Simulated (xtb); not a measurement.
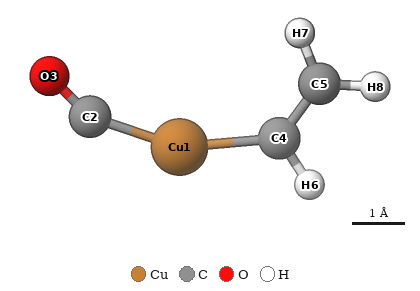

Fig. 1: The input geometry (ball-and-stick view, seen at a tilt; atoms are numbered from 1 in the order of the input). Sticks mark near contacts.

# Run report: C$_{3}$H$_{3}$CuO, frequency calculation

The run: frequency calculation of C$_{3}$H$_{3}$CuO (Cu(CO)(vinyl)). Method and program: GFN1-xTB (xtb 6.7.1 later snapshot).

The geometry was optimised with GFN1-xTB.

### The input (struc.tmol)
```
$coord
     -0.294400432955     -1.693421374800      1.939293640875  cu
     -0.210780051941     -0.976421488594      5.359225494916  c
     -0.015779213141      0.335237414509      7.039154225186  o
     -0.138101185188     -0.919597424027     -1.663601496553  c
      0.239692861648      1.272919517548     -2.865353928248  c
     -0.392533910607     -2.494362895461     -2.993156106056  h
      0.532090184911      3.056650903843     -1.898192097664  h
      0.279811747273      1.418957552459     -4.917369732456  h
$end
```

### File detailed.inp
```
$chrg 0
$spin 0
$hess
   sccacc=100
$end
```

Launch command:
```bash
xtb struc.tmol --gfn1 --input detailed.inp --hess > out.txt 2> xtb.err
```

### Log
```
* xtb version 6.7.1
   ID    Z sym.   atoms
    1   29 cu     1
    2    6 c      2, 4, 5
    3    8 o      3
    4    1 h      6-8

           -------------------------------------------------
          |                Calculation Setup                |
           -------------------------------------------------

          program call               : xtb struc.tmol --gfn1 --input detailed.inp --hess
          coordinate file            : struc.tmol
          omp threads                :                     1

########################################################################
[WARNING] Please study the warnings concerning your input carefully
-1- prog_main_parseArguments: The use of '--gfn1' is discouraged, please use '--gfn 1' next time
########################################################################

           -------------------------------------------------
          |                 G F N 1 - x T B                 |
           -------------------------------------------------

      * Hamiltonian:
        H0-scaling (s, p, d)           1.850000    2.250000    2.000000
        zeta-weighting                 0.000000
      * Dispersion:
        s8                             2.400000
        a1                             0.630000
        a2                             5.000000
        s9                             0.000000
      * Repulsion:
        kExp                           1.500000
        rExp                           1.000000
      * Coulomb:
        alpha                          2.000000
        third order                    atomic
        anisotropic                    false
      * Halogen bond correction:
        rad-scale                      1.300000
        damping                        0.440000

          ...................................................
          :                      SETUP                      :
          :.................................................:
          :  # basis functions                  32          :
          :  # atomic orbitals                  31          :
          :  # shells                           17          :
          :  # electrons                        32          :
          :  # halogen bonds                     0          :
          :  max. iterations                   250          :
          :  Hamiltonian                  GFN1-xTB          :
          :  restarted?                      false          :
          :  GBSA solvation                  false          :
          :  PC potential                    false          :
          :  electronic temp.          300.0000000     K    :
          :  accuracy                    1.0000000          :
          :  -> integral cutoff          0.2500000E+02      :
          :  -> integral neglect         0.1000000E-07      :
          :  -> SCF convergence          0.1000000E-05 Eh   :
          :  -> wf. convergence          0.2000000E-04 e    :
          :  Broyden damping             0.4000000          :
          :  net charge                          0          :
          :  unpaired electrons                  0          :
          ...................................................

 iter      E             dE          RMSdq      gap      omega  full diag
   1    -17.0972866 -0.170973E+02  0.995E+00    3.78       0.0  T
   2    -17.2025019 -0.105215E+00  0.574E+00    1.91       1.0  T
   3    -17.1991368  0.336517E-02  0.196E+00    1.69       1.0  T
   4    -17.2086137 -0.947692E-02  0.361E-01    1.63       1.0  T
   5    -17.2090212 -0.407564E-03  0.128E-01    1.81       1.0  T
   6    -17.2091422 -0.120965E-03  0.485E-02    1.70       1.0  T
   7    -17.2091709 -0.286396E-04  0.180E-02    1.75       2.0  T
   8    -17.2091741 -0.326833E-05  0.263E-03    1.74      13.4  T
   9    -17.2091742 -0.683743E-07  0.106E-03    1.74      33.3  T
  10    -17.2091742 -0.857112E-08  0.349E-04    1.74     101.4  T
  11    -17.2091742 -0.105222E-08  0.198E-05    1.74    1786.5  T
  12    -17.2091742 -0.114042E-11  0.798E-07    1.74   44299.0  T

   *** convergence criteria satisfied after 12 iterations ***

         #    Occupation            Energy/Eh            Energy/eV
      -------------------------------------------------------------
         1        2.0000           -0.8862714             -24.1167
       ...           ...                  ...                  ...
        10        2.0000           -0.4439464             -12.0804
        11        2.0000           -0.4435347             -12.0692
        12        2.0000           -0.4369460             -11.8899
        13        2.0000           -0.4367857             -11.8855
        14        2.0000           -0.4324170             -11.7667
        15        2.0000           -0.4248081             -11.5596
        16        2.0000           -0.4015304             -10.9262 (HOMO)
        17                         -0.3375780              -9.1860 (LUMO)
        18                         -0.3298907              -8.9768
        19                         -0.2368664              -6.4455
        20                         -0.1810955              -4.9279
        21                         -0.1024446              -2.7877
       ...                                ...                  ...
        31                          0.9367457              25.4901
      -------------------------------------------------------------
                  HL-Gap            0.0639524 Eh            1.7402 eV
             Fermi-level           -0.3695542 Eh          -10.0561 eV

 SCC (total)                   0 d,  0 h,  0 min,  0.005 sec
 SCC setup                      ...        0 min,  0.000 sec (  1.261%)
 Dispersion                     ...        0 min,  0.000 sec (  0.638%)
 classical contributions        ...        0 min,  0.000 sec (  0.119%)
 integral evaluation            ...        0 min,  0.001 sec ( 21.612%)
 iterations                     ...        0 min,  0.002 sec ( 41.555%)
 molecular gradient             ...        0 min,  0.002 sec ( 33.076%)
 printout                       ...        0 min,  0.000 sec (  1.523%)

         :::::::::::::::::::::::::::::::::::::::::::::::::::::
         ::                     SUMMARY                     ::
         :::::::::::::::::::::::::::::::::::::::::::::::::::::
         :: total energy             -17.030021549452 Eh    ::
         :: gradient norm              0.000105004304 Eh/a0 ::
         :: HOMO-LUMO gap              1.740233826624 eV    ::
         ::.................................................::
         :: SCC energy               -17.209174196758 Eh    ::
         :: -> electrostatic           0.028059567113 Eh    ::
         :: repulsion energy           0.181444213555 Eh    ::
         :: dispersion energy         -0.002291566249 Eh    ::
         :: halogen bond corr.         0.000000000000 Eh    ::
         :: add. restraining           0.000000000000 Eh    ::
         :: total charge              -0.000000000000 e     ::
         :::::::::::::::::::::::::::::::::::::::::::::::::::::

           -------------------------------------------------
          |                Numerical Hessian                |
           -------------------------------------------------
step length          :   0.00500
SCC accuracy         : 100.00000
Hessian scale factor :   1.00000
frozen atoms in %    :   0.00000    0
RMS gradient         :   0.00010
estimated CPU  time      0.00 min

writing file <hessian>, containing the non-mass-weighted Hessian matrix in atomic units (Eₕ/Bohr²).

 projected vibrational frequencies (cm⁻¹)
eigval :       -0.00    -0.00    -0.00     0.00     0.00     0.00
eigval :       33.12    33.81   185.85   192.08   240.10   323.55
eigval :      404.39   519.11   918.21   995.18  1035.12  1283.53
eigval :     1414.22  1617.55  2083.04  2957.63  3047.85  3101.07
           -------------------------------------------------
          |                Property Printout                |
           -------------------------------------------------

    * Orbital Energies and Occupations

         #    Occupation            Energy/Eh            Energy/eV
      -------------------------------------------------------------
         1        2.0000           -0.8862714             -24.1167
       ...           ...                  ...                  ...
         4        2.0000           -0.6777741             -18.4432
         5        2.0000           -0.6186947             -16.8355
         6        2.0000           -0.5676991             -15.4479
         7        2.0000           -0.5590307             -15.2120
         8        2.0000           -0.5278427             -14.3633
         9        2.0000           -0.4851696             -13.2021
        10        2.0000           -0.4439464             -12.0804
        11        2.0000           -0.4435347             -12.0692
        12        2.0000           -0.4369460             -11.8899
        13        2.0000           -0.4367857             -11.8855
        14        2.0000           -0.4324170             -11.7667
        15        2.0000           -0.4248081             -11.5596
        16        2.0000           -0.4015304             -10.9262 (HOMO)
        17                         -0.3375780              -9.1860 (LUMO)
        18                         -0.3298908              -8.9768
        19                         -0.2368664              -6.4455
        20                         -0.1810955              -4.9279
        21                         -0.1024446              -2.7877
        22                         -0.0945282              -2.5722
        23                         -0.0627254              -1.7068
        24                         -0.0425144              -1.1569
        25                          0.0563841               1.5343
        26                          0.2493280               6.7846
        27                          0.3326253               9.0512
       ...                                ...                  ...
        31                          0.9367457              25.4901
      -------------------------------------------------------------
                  HL-Gap            0.0639524 Eh            1.7402 eV
             Fermi-level           -0.3695542 Eh          -10.0561 eV

  Mulliken/CM5 charges         n(s)   n(p)   n(d)
     1      0.05567  0.17142   0.732  0.540  9.672
     2      0.38134  0.36548   1.331  2.287  0.000
     3     -0.26894 -0.31919   1.724  4.545  0.000
     4     -0.19117 -0.29176   1.110  3.081  0.000
     5     -0.03040 -0.13494   1.049  2.981  0.000
     6      0.02686  0.07873   0.973  0.000  0.000
     7      0.01036  0.06243   0.990  0.000  0.000
     8      0.01627  0.06783   0.984  0.000  0.000

Wiberg/Mayer (AO) data.
largest (>0.10) Wiberg bond orders for each atom

 ---------------------------------------------------------------------------
     #   Z sym  total        # sym  WBO       # sym  WBO       # sym  WBO
 ---------------------------------------------------------------------------
     1  29      2.167 --     4      0.955     2      0.927     3      0.135
     2   6      3.261 --     3      2.263     1      0.927
     3   8      2.428 --     2      2.263     1      0.135
     4   6      3.911 --     5      1.929     1      0.955     6      0.950
     5   6      3.997 --     4      1.929     7      0.979     8      0.972
     6   1      1.014 --     4      0.950
     7   1      1.013 --     5      0.979
     8   1      1.004 --     5      0.972
 ---------------------------------------------------------------------------

Topologies differ in total number of bonds
Writing topology from bond orders to xtbtopo.mol

 dipole moment from electron density (au)
     X       Y       Z
  -0.1051  -0.6142   0.6752  total (Debye):    2.335

           -------------------------------------------------
          |               Frequency Printout                |
           -------------------------------------------------
Molecule has the following symmetry elements: (sigma)
It seems to be the Cs point group
 projected vibrational frequencies (cm⁻¹)
eigval :       -0.00    -0.00    -0.00     0.00     0.00     0.00
eigval :       33.12    33.81   185.85   192.08   240.10   323.55
eigval :      404.39   519.11   918.21   995.18  1035.12  1283.53
eigval :     1414.22  1617.55  2083.04  2957.63  3047.85  3101.07
 reduced masses (amu)
    1:      6.04    2:      5.29    3:     10.39    4:     14.77    5:      8.63    6:     13.51
    7:      6.25    8:      2.29    9:      4.16   10:      6.63   11:     10.29   12:      1.61
   13:      6.15   14:      8.75   15:      1.35   16:      1.13   17:      1.08   18:      1.30
   19:      1.19   20:      4.93   21:     13.33   22:      1.08   23:      1.07   24:      1.10
 IR intensities (km·mol⁻¹)
    1:      0.29    2:      1.79    3:      0.67    4:      0.35    5:      0.13    6:      0.19
    7:      1.21    8:      5.33    9:     48.67   10:      4.32   11:     17.75   12:    105.35
   13:    163.81   14:      0.61   15:     19.02   16:     40.01   17:     14.90   18:     77.73
   19:     10.17   20:     16.30   21:   2342.38   22:     33.09   23:     36.98   24:     23.13
 Raman intensities (Ä⁴*amu⁻¹)
    1:      0.00    2:      0.00    3:      0.00    4:      0.00    5:      0.00    6:      0.00
    7:      0.00    8:      0.00    9:      0.00   10:      0.00   11:      0.00   12:      0.00
   13:      0.00   14:      0.00   15:      0.00   16:      0.00   17:      0.00   18:      0.00
   19:      0.00   20:      0.00   21:      0.00   22:      0.00   23:      0.00   24:      0.00
 output can be read by thermo (or use thermo option).
 writing <g98.out> molden fake output.
 recommended (thermochemical) frequency scaling factor: 1.0
           -------------------------------------------------
          |             Thermodynamic Functions             |
           -------------------------------------------------

cs  symmetry found (for desy threshold:  0.10E+00) used in thermo

          ...................................................
          :                      SETUP                      :
          :.................................................:
          :  # frequencies                          18      :
          :  # imaginary freq.                       0      :
          :  linear?                             false      :
          :  only rotor calc.                    false      :
          :  symmetry                               cs      :
          :  rotational number                       1      :
          :  scaling factor                  1.0000000      :
          :  rotor cutoff                   50.0000000 cm⁻¹ :
          :  imag. cutoff                  -20.0000000 cm⁻¹ :
          :.................................................:

    mode    ω/cm⁻¹     T·S(HO)/kcal·mol⁻¹    T·S(FR)/kcal·mol⁻¹   T·S(vib)
   ------------------------------------------------------------------------
       1     33.12    -1.67952 ( 16.15%)    -1.17790 ( 83.85%)    -1.25889
       2     33.81    -1.66739 ( 17.29%)    -1.17184 ( 82.71%)    -1.25751
       3    185.85    -0.67644 ( 99.48%)    -0.66748 (  0.52%)    -0.67639
       4    192.08    -0.65823 ( 99.54%)    -0.65774 (  0.46%)    -0.65822
       5    240.10    -0.53731 ( 99.81%)    -0.59165 (  0.19%)    -0.53742
   ------------------------------------------------------------------------

   temp. (K)  partition function   enthalpy   heat capacity  entropy
                                   cal/mol     cal/K/mol   cal/K/mol   J/K/mol
 298.15  VIB   303.                 2790.223     13.607     17.931
         ROT  0.157E+06              888.727      2.981     26.760
         INT  0.477E+08             3678.951     16.588     44.690
         TR   0.395E+26             1481.212      4.968     40.227
         TOT                        5160.1630    21.5563    84.9170   355.2927

       T/K    H(0)-H(T)+PV         H(T)/Eh          T*S/Eh         G(T)/Eh
   ------------------------------------------------------------------------
    298.15    0.822324E-02    0.546646E-01    0.403468E-01    0.143178E-01
   ------------------------------------------------------------------------

         :::::::::::::::::::::::::::::::::::::::::::::::::::::
         ::                  THERMODYNAMIC                  ::
         :::::::::::::::::::::::::::::::::::::::::::::::::::::
         :: total free energy         -17.015703768594 Eh   ::
         ::.................................................::
         :: total energy              -17.030021549452 Eh   ::
         :: zero point energy           0.046441343822 Eh   ::
         :: G(RRHO) w/o ZPVE           -0.032123562964 Eh   ::
         :: G(RRHO) contrib.            0.014317780858 Eh   ::
         :::::::::::::::::::::::::::::::::::::::::::::::::::::

           -------------------------------------------------
          | TOTAL ENERGY              -17.030021549452 Eh   |
          | TOTAL ENTHALPY            -16.975356962447 Eh   |
          | TOTAL FREE ENERGY         -17.015703768594 Eh   |
          | GRADIENT NORM               0.000104982808 Eh/α |
          | HOMO-LUMO GAP               1.740233553413 eV   |
           -------------------------------------------------

------------------------------------------------------------------------
------------------------------------------------------------------------
 total:
 *  cpu-time:     0 d,  0 h,  0 min,  0.141 sec
 * ratio c/w:     1.000 speedup
 SCF:
 *  cpu-time:     0 d,  0 h,  0 min,  0.005 sec
 * ratio c/w:     1.000 speedup
 analytical hessian:
 *  cpu-time:     0 d,  0 h,  0 min,  0.132 sec
 * ratio c/w:     1.000 speedup
```

### File vibspectrum
```
$vibrational spectrum
#  mode     symmetry     wave number   IR intensity    selection rules
#                         cm**(-1)      (km*mol⁻¹)        IR
     1                      -0.00         0.00000          -
     2                      -0.00         0.00000          -
     3                      -0.00         0.00000          -
     4                       0.00         0.00000          -
     5                       0.00         0.00000          -
     6                       0.00         0.00000          -
     7        a             33.12         1.20793         YES
     8        a             33.81         5.32606         YES
     9        a            185.85        48.66535         YES
    10        a            192.08         4.31639         YES
    11        a            240.10        17.75047         YES
    12        a            323.55       105.34667         YES
    13        a            404.39       163.81128         YES
    14        a            519.11         0.61073         YES
    15        a            918.21        19.01548         YES
    16        a            995.18        40.01428         YES
    17        a           1035.12        14.89646         YES
    18        a           1283.53        77.73077         YES
    19        a           1414.22        10.17356         YES
    20        a           1617.55        16.29766         YES
    21        a           2083.04      2342.37875         YES
    22        a           2957.63        33.09245         YES
    23        a           3047.85        36.97706         YES
    24        a           3101.07        23.13181         YES
$end
```

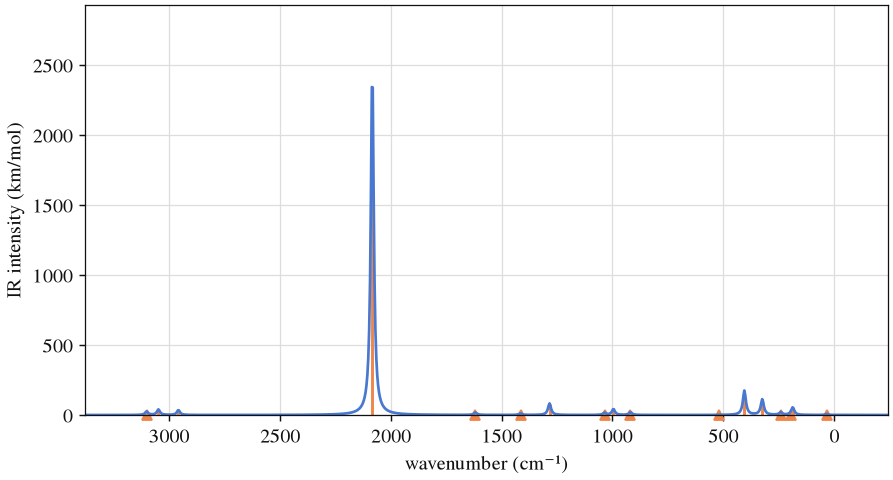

Fig. 2: Harmonic infrared spectrum, unscaled: sticks (degenerate modes added up, dark ones marked on the axis) with a Lorentzian envelope of 16 cm⁻¹ full width, scaled to the tallest stick. 18 modes from 33 to 3101 cm⁻¹, none imaginary. The strongest line is at 2083 cm⁻¹ (2342 km/mol).

### Key numbers

| quantity | value |
| --- | --- |
| outcome | converged |
| electrons treated | 32 |
| total energy | −17.030022 hartree |
| dispersion energy | −0.002292 hartree |
| basis functions | 32 |
| HOMO | −10.93 eV |
| LUMO | −9.19 eV |
| zero-point energy | 0.046441 hartree |
| dipole moment | 2.34 D |
| wavenumbers, lowest and highest | 33 and 3101 cm⁻¹ |
| hardware | 1 thread of Arm Neoverse V2, 24 GiB of memory available, shared host |
| peak memory | 0.073 GiB |

### Notes

Settings noted for this run: method = gfn1-xtb; task = frequencies; x = {"hess_scc_accuracy": 100}; geo = {"prev": "A"}. These settings are looser than, or depart from, a standard set-up, so the numbers are not reference values for this system.
